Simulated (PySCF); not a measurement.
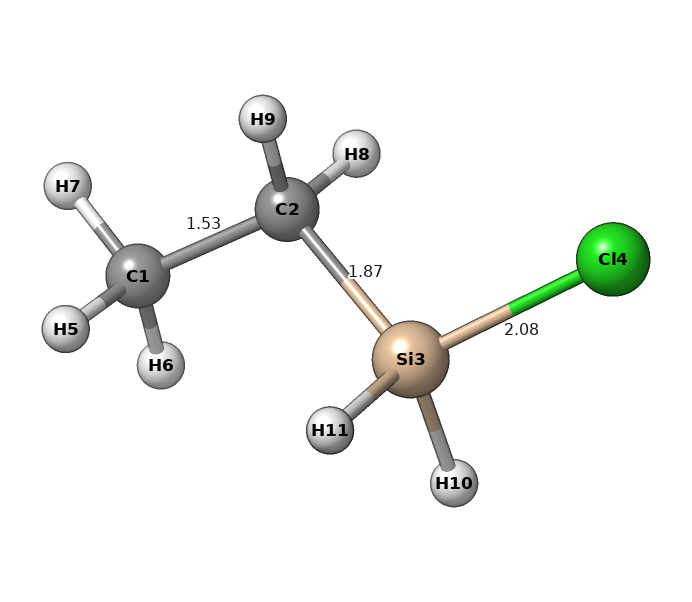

The numbers beside the sticks are distances in Å. Sticks don't show bond order. The computed structure is the end point of a PBE0-D3(BJ)/def2-SVP optimisation. No frequency run is at hand to confirm it as a minimum.

Q: Which of the marked bonds are single, double, triple or aromatic?

A: C1–C2 single; C2–Si3 single; Si3–Cl4 single.

Q: Write the SMILES.

A: CC[SiH2]Cl

The PBE0-D3(BJ)/def2-SVP geometry optimisation behind this (11 atoms in its input) needed 13 s of wall time on one thread of Arm Neoverse V1, with a peak memory of 0.4 GiB. The host was shared, so the time is rough.
